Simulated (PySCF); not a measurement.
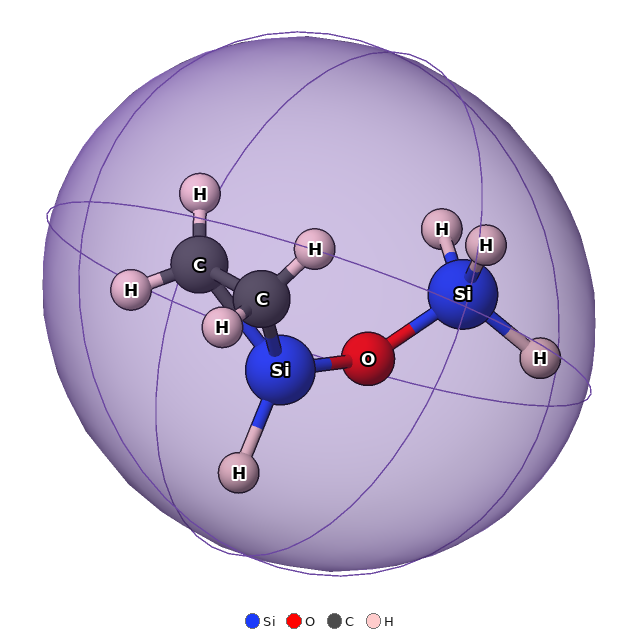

The ellipsoid shows the static dipole polarisability: its half-axes are proportional to the principal values. Geometry: a distorted geometry made from a computed GFN2-xTB structure, not a minimum. Level of theory: PBE0/def2-SVPD (PySCF 2.14.0).

**Give the principal values, the mean and the anisotropy.**

Principal values 70.7, 79.0, 91.4 bohr³; mean 80.4 bohr³ (11.91 Å³); anisotropy 18.0 bohr³, so the longest axis is 1.29 times the shortest.

Cost: the TDDFT PBE0/def2-SVPD run behind this (13 atoms in its input) took 9.8 s (wall time) on one thread (processor not recorded).
